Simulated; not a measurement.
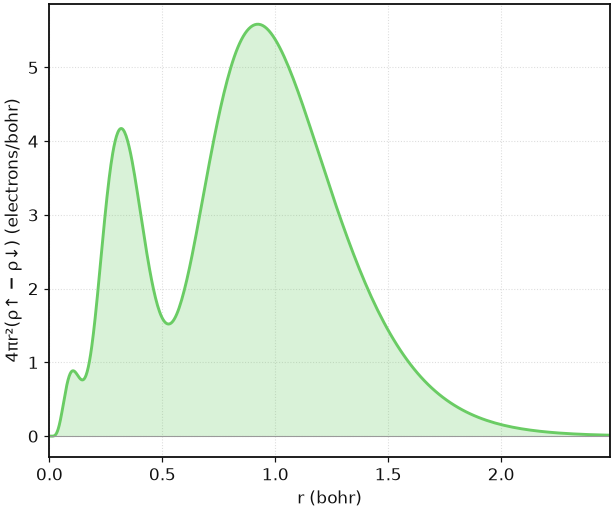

The Po¹¹⁺ ion in the configuration [Xe] 4f13 5d6 (high spin). Theory: scalar-relativistic Kohn-Sham, LDA (Slater exchange, Perdew-Wang correlation), spin-polarised, spherical densities, finite nucleus (computed with the in-house radial solver).

The plot shows the radial spin density.

**Read the plot.**

The curve integrates to 5 unpaired electrons, held by 4f (+1) and 5d (+4). Its largest value, 5.59 electrons/bohr, lies near r = 0.93 bohr. Regions of the opposite sign are negligible.

Cost: the run behind this needed 0.33 s (wall time) on one thread (processor not recorded).
